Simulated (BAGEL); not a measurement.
# N2O (nitrous oxide): levels of theory compared

Aim: a comparison of 6 runs (HF/STO-3G, HF/def2-SVP, B3LYP/ANO-RCC-MB, B3LYP/6-31G*, PBE0/def2-SVP, PBE0/def2-SVPD) of N2O (nitrous oxide). 

Program for the calculation: BAGEL 1.2.2.

6 further runs of the same task are left out: 2 that didn't finish, 4 set aside as unsound or not needed.

## 1. Starting point

N2O has 3 atoms, charge 0, and is taken as a singlet. SMILES: `N#[N+][O-]`. The coordinates come from a PBE0-D4/def2-TZVP relaxation.

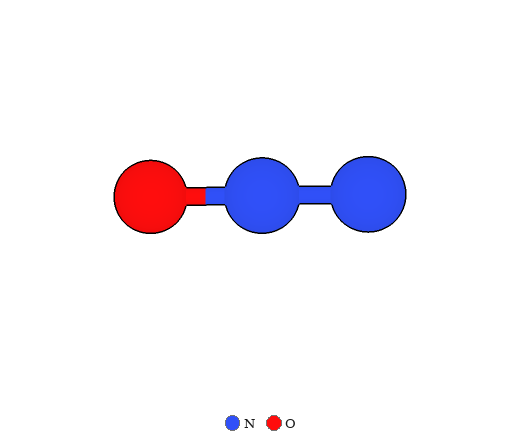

Viewed from a chosen angle; nitrogen blue, oxygen red.

## 2. The energy at HF/STO-3G (run 1)

input.json

```json
{ "bagel": [

{
  "title": "molecule",
  "basis": "sto-3g",
  "df_basis": "qzvpp-jkfit",
  "angstrom": "false",
  "geometry": [
    { "atom": "N", "xyz": [ -0.96697286,  1.89218277, -0.31728502 ] },
    { "atom": "N", "xyz": [ -0.01587370,  0.03118048, -0.00529123 ] },
    { "atom": "O", "xyz": [  0.98284656, -1.92336325,  0.32257625 ] }
  ]
},
{ "title": "hf", "df": "false" },
{ "title": "print", "file": "orbitals.molden", "orbitals": "true" }

]}
```

On the command line:

```sh
$ BAGEL_NUM_THREADS=1 BAGEL input.json > input.out
```

Log:

```text
* using 1 threads per process

  ===============================================================
  ===============================================================

  *** Geometry ***

  { "atom" : "N", "xyz" : [     -0.966973,      1.892183,     -0.317285 ] },
  { "atom" : "N", "xyz" : [     -0.015874,      0.031180,     -0.005291 ] },
  { "atom" : "O", "xyz" : [      0.982847,     -1.923363,      0.322576 ] },

  Number of auxiliary basis functions:      231

  Since a DF basis is specified, we compute 2- and 3-index integrals:
    o Being stored without compression. Storage requirement is 0.000 GB

  Number of basis functions:       15
  Number of electrons      :       22

    * METHOD: MOLECULE                             0.03

  *** RHF ***

  === Nuclear Repulsion ===
    61.3478616975

      * DIIS with orbital gradients will be used.

  === RHF iteration (sto-3g) ===
      0       -181.00467819          0.05470317           0.00
      1       -181.16191599          0.01649393           0.00
      2       -181.17973639          0.01055236           0.00
      3       -181.18573498          0.00387184           0.00
      4       -181.18664676          0.00096066           0.00
      5       -181.18679316          0.00014982           0.00
      6       -181.18679807          0.00004847           0.00
      7       -181.18679841          0.00001250           0.00
      8       -181.18679842          0.00000420           0.00
      9       -181.18679842          0.00000043           0.00
     10       -181.18679842          0.00000014           0.00
     11       -181.18679842          0.00000002           0.00
     12       -181.18679842          0.00000000           0.00
    * SCF iteration converged.

    * Permanent dipole moment:
           (    0.017493,    -0.034295,     0.005785) a.u.

    * METHOD: HF                                   0.08

    * METHOD: PRINT                                0.00

  ===============================================================
```

Run time: 1.4 s. Hardware: 1 thread of Intel Xeon Platinum 8488C (Sapphire Rapids), shared host; peak memory 0.08 GiB.

## 3. The energy at HF/def2-SVP (run 2)

job.json

```json
{ "bagel": [

{
  "title": "molecule",
  "basis": "svp",
  "df_basis": "qzvpp-jkfit",
  "angstrom": true,
  "geometry": [
    { "atom": "N", "xyz": [   -0.511700,    1.001300,   -0.167900 ] },
    { "atom": "N", "xyz": [   -0.008400,    0.016500,   -0.002800 ] },
    { "atom": "O", "xyz": [    0.520100,   -1.017800,    0.170700 ] }
  ]
},
{
  "title": "hf",
  "df": false
},
{
  "title": "print",
  "file": "orbitals.molden",
  "orbitals": true
}

]}
```

On the command line:

```sh
$ BAGEL_NUM_THREADS=1 BAGEL job.json > job.out
```

Log:

```text
* using 1 threads per process

  ===============================================================
  ===============================================================

  *** Geometry ***

  { "atom" : "N", "xyz" : [     -0.966973,      1.892183,     -0.317285 ] },
  { "atom" : "N", "xyz" : [     -0.015874,      0.031180,     -0.005291 ] },
  { "atom" : "O", "xyz" : [      0.982847,     -1.923363,      0.322576 ] },

  Number of auxiliary basis functions:      231

  Since a DF basis is specified, we compute 2- and 3-index integrals:
    o Being stored without compression. Storage requirement is 0.003 GB

  Number of basis functions:       42
  Number of electrons      :       22

    * METHOD: MOLECULE                             0.04

  *** RHF ***

  === Nuclear Repulsion ===
    61.3478617300

      * DIIS with orbital gradients will be used.

  === RHF iteration (svp) ===
      0       -177.96356846          0.07609611           0.03
      1       -182.88391769          0.06506540           0.03
      2       -183.45930279          0.02139386           0.03
      3       -183.52203118          0.00621610           0.03
      4       -183.52931391          0.00152696           0.03
      5       -183.52983199          0.00083324           0.03
[... 13 lines of this table left out ...]
     19       -183.53001488          0.00000001           0.03
     20       -183.53001488          0.00000000           0.03
    * SCF iteration converged.

    * Permanent dipole moment:
           (    0.110767,    -0.216842,     0.036409) a.u.

    * METHOD: HF                                   0.62

    * METHOD: PRINT                                0.00

  ===============================================================
```

Run time: 2 s. Hardware: 1 thread of Intel Xeon Platinum 8488C (Sapphire Rapids), shared host; peak memory 0.08 GiB.

Runs 3 to 5 aren't shown in full; the table further down has their settings and results.

## 4. Energy and gradient at PBE0/def2-SVPD (density fitting with qzvpp-jkfit) (run 6)

calc.json

```json
{ "bagel": [

{
  "title": "molecule",
  "basis": "def2-svpd.json",
  "df_basis": "qzvpp-jkfit",
  "angstrom": "true",
  "geometry": [
    { "atom": "N", "xyz": [      -0.511700,       1.001300,      -0.167900 ] },
    { "atom": "N", "xyz": [      -0.008400,       0.016500,      -0.002800 ] },
    { "atom": "O", "xyz": [       0.520100,      -1.017800,       0.170700 ] }
  ]
},

{
  "title": "force",
  "method": [
    { "title": "ks", "xc_func": "pbe0" }
  ]
}

]}
```

The basis set def2-SVPD is read from a file made from the Basis Set Exchange's data (not shown).

On the command line:

```sh
$ BAGEL_NUM_THREADS=1 BAGEL calc.json > calc.out
```

Log:

```text
* using 1 threads per process

  ===============================================================
  ===============================================================

  *** Geometry ***

  { "atom" : "N", "xyz" : [     -0.966973,      1.892183,     -0.317285 ] },
  { "atom" : "N", "xyz" : [     -0.015874,      0.031180,     -0.005291 ] },
  { "atom" : "O", "xyz" : [      0.982847,     -1.923363,      0.322576 ] },

  Number of auxiliary basis functions:      231

[... 12 lines left out ...]
    * Removing 3874 points whose weight is below 1.00e-10
[... 13 lines left out ...]
    * SCF iteration converged.
[... 1 line left out ...]
    * Permanent dipole moment:
           (    0.017134,    -0.033575,     0.005654) a.u.

  * Nuclear energy gradient

    o Atom   0
        x          0.0080404973
        y         -0.0157407074
        z          0.0026477215
    o Atom   1
        x         -0.0056663580
        y          0.0111081834
        z         -0.0018764025
    o Atom   2
        x         -0.0023694824
        y          0.0046345387
        z         -0.0007668834
  * Gradient computed with                              0.93

    * METHOD: FORCE                                2.80

  ===============================================================
```

Run time: 4.2 s. Hardware: 1 thread of Intel Xeon Platinum 8488C (Sapphire Rapids), shared host; peak memory 0.3 GiB.

## 5. Overview of the runs

```tsv
run	level	integral approximation	task	energy (Eh)	dipole moment (D)	wall time
1	HF/STO-3G	none	energy	-181.186798	0.10	1.4 s
2	HF/def2-SVP	none	energy	-183.530015	0.63	2 s
3	B3LYP/ANO-RCC-MB (DKH2, density fitting with svp-jkfit)	svp-jkfit	gradient	-184.531231	0.52	2.8 s
4	B3LYP/6-31G* (density fitting with qzvpp-jkfit, spherical functions)	qzvpp-jkfit	gradient	-184.655016	0.04	3.6 s
5	PBE0/def2-SVP (density fitting with qzvpp-jkfit)	qzvpp-jkfit	gradient	-184.326381	0.01	3.3 s
6	PBE0/def2-SVPD (density fitting with qzvpp-jkfit)	qzvpp-jkfit	gradient	-184.335695	0.10	4.2 s
```

## 6. Results

| quantity | value |
| --- | --- |
| run 6: total energy | -184.33569 Eh |
| run 6: dipole moment | 0.10 D |
| run 6: largest force on an atom | 0.919 eV/Å |

What this shows: The dipole moment (its size) runs from 0.01 D (PBE0/def2-SVP) to 0.63 D (HF/def2-SVP). Totals of different functionals can't be ranked against each other. In runs 1, 3 the basis is minimal, so the values are rough. All runs together took 17 s, the longest 4.2 s.
